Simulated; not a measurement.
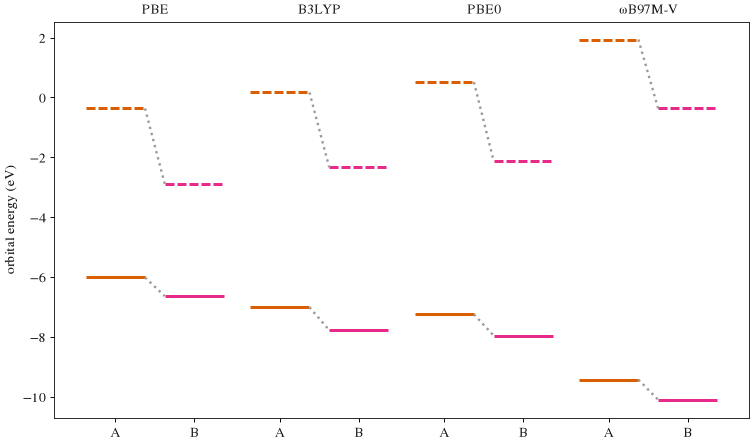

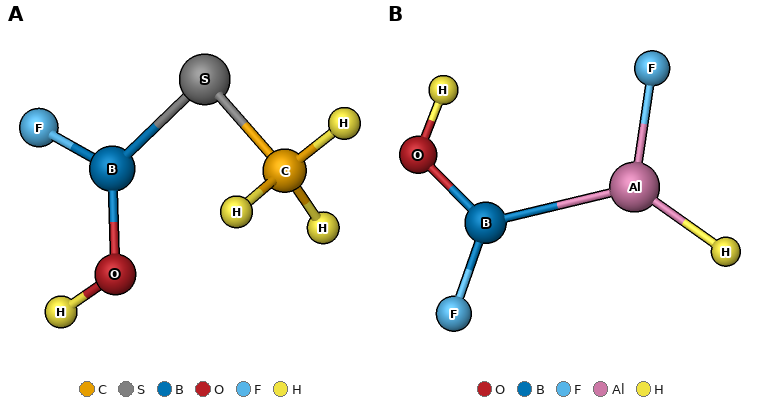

One change: A, CH₄BFOS (SMILES CSB(O)F), becomes B, AlBH₂OF₂ (SMILES O[B](F)[AlH][F]). CH₃S (bound through S) on B is replaced by AlHF (bound through Al). HOMO (solid) and LUMO (dashed) computed in def2-TZVPP at PBE0-D4/def2-TZVP geometries, both minima by their frequencies, gas phase. Empty levels above zero depend strongly on the basis.

Q: What does the change do to HOMO and LUMO?

A: PBE: the HOMO falls by 0.62 eV, the LUMO falls by 2.52 eV, and the separation goes from 5.65 to 3.75 eV. B3LYP: the HOMO falls by 0.77 eV, the LUMO falls by 2.50 eV, and the separation goes from 7.18 to 5.44 eV. PBE0: the HOMO falls by 0.71 eV, the LUMO falls by 2.64 eV, and the separation goes from 7.76 to 5.83 eV. ωB97M-V: the HOMO falls by 0.67 eV, the LUMO falls by 2.30 eV, and the separation goes from 11.36 to 9.74 eV.

Q: Do the functionals agree on the effect?

A: They agree on the direction for both levels; the HOMO shift lies between −0.77 and −0.62 eV and the LUMO shift between −2.64 and −2.30 eV, while the separations themselves differ by up to 6.0 eV between functionals.

Note: one conformer of each flexible molecule.
